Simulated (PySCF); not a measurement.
## Electronic structure of C₇H₁₃GeN (SMILES N#CCC1C[CH2][GeH2][CH2]C1) in real space

Input

```
{"job": {"kind": "uv", "xc": "CAM-B3LYP", "basis": "def2-SVPD", "ip": true}, "charge": 0, "multiplicity": 1}
N      3.200434    -2.237590    -1.485007
C      2.793705    -1.319218    -0.909815
C      2.263102    -0.164981    -0.195898
C      0.744394     0.015222    -0.353122
C      0.335860     1.334168     0.314973
C     -1.101876     1.775220     0.041691
Ge    -2.371198     0.372063     0.557597
C     -1.496918    -1.243471    -0.123121
C      0.000457    -1.213639     0.183975
H      2.520573    -0.271913     0.871962
H      2.792584     0.730687    -0.559224
H      0.533228     0.099057    -1.435719
H      1.028578     2.126072    -0.021342
H      0.500555     1.237805     1.404425
H     -1.238181     1.973354    -1.035020
H     -1.324269     2.717153     0.565700
H     -2.487404     0.307271     2.097085
H     -3.769933     0.596455    -0.049194
H     -1.960301    -2.148601     0.297679
H     -1.659584    -1.285027    -1.213509
H      0.474470    -2.119342    -0.231535
H      0.162323    -1.263985     1.277460
```

Command:

```sh
OMP_NUM_THREADS=1 python probes_run.py task.json out
```

Geometry: PBE0-D3(BJ)/def2-SVP.

Theory: CAM-B3LYP/def2-SVPD, SCF density, gas phase (PySCF).

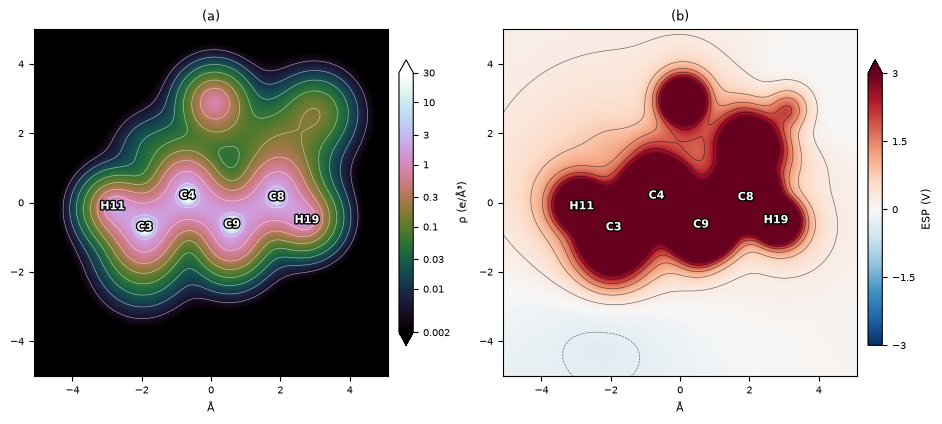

Figure 1. (a) total electron density; (b) electrostatic potential on the plane of atoms C4, C3 and H11.

Interpret the plot.

Answer. Atoms in the plane: C and H. C–H (1.10 Å): the density is about 1.9 e/Å³ at the midpoint. C–C (1.54 Å): ρ is about 1.6 e/Å³ halfway. In this plane, outside the dense part of the molecule, the potential is most negative (−0.3 V) near N1, which lies off the plane.

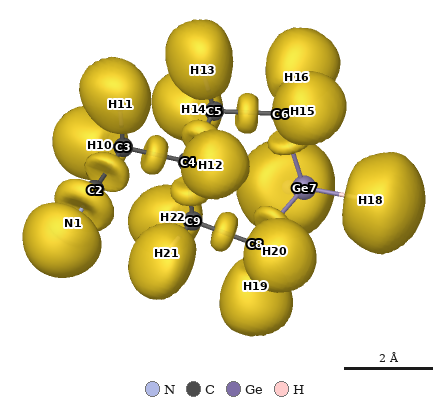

Figure 2. Isosurface of the electron localisation function at 0.8 (yellow), seen at an oblique angle. Only the valence region is drawn (cores and ρ < 0.01 e/Å³ removed).

Identify the bonds, lone pairs and shells in this picture.

Answer. The surface consists of six regions between bonded C–C atoms (shared pairs), one region between bonded C–N atoms (shared pairs), 13 regions around hydrogen nuclei, two lobes of the valence shell of C pointing towards Ge (polar bonds) and one lobe on N, pointing away from the bonds (lone pairs). Profiles from the grid: C–N (1.16 Å): the ELF peaks at about 0.85 between the atoms (a short, multiple covalent bond). C–C (1.46 Å): the ELF peaks at about 0.95 between the atoms; localised, covalent bonding.

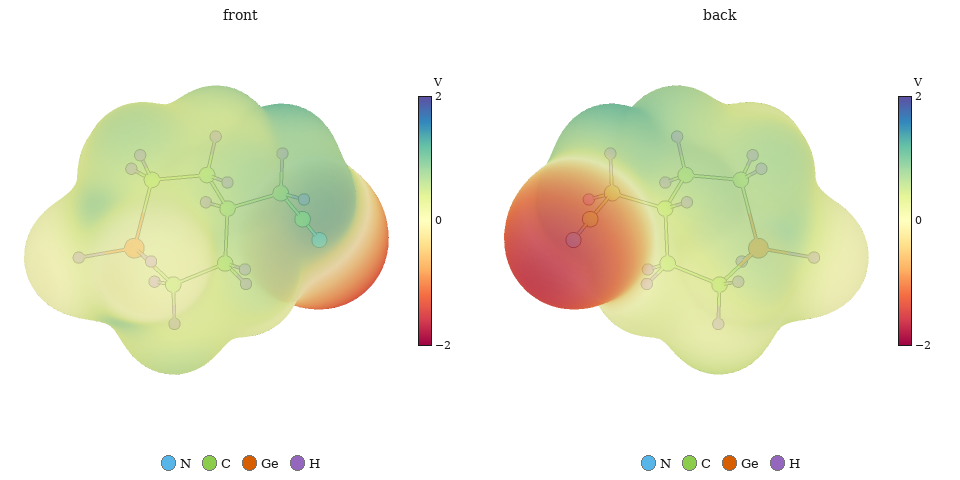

Figure 3. The electrostatic potential painted on the density surface at 0.001 e/bohr³, seen from the front and from behind; red is negative and blue positive.

Describe the electrostatic potential map.

Answer. The most negative region (about −1.7 V) lies over N1, the most positive (about +1.1 V) over H10 and H11. N1 is a likely acceptor of a hydrogen bond.

How polar is the molecule by this calculation?

Answer. Its dipole moment is 3.83 D.

Timing: the TDDFT CAM-B3LYP/def2-SVPD run behind this (22 atoms in its input) needed 13 min on one thread of Arm Neoverse N1, with a peak memory of 1.6 GiB. The host was shared with other jobs.
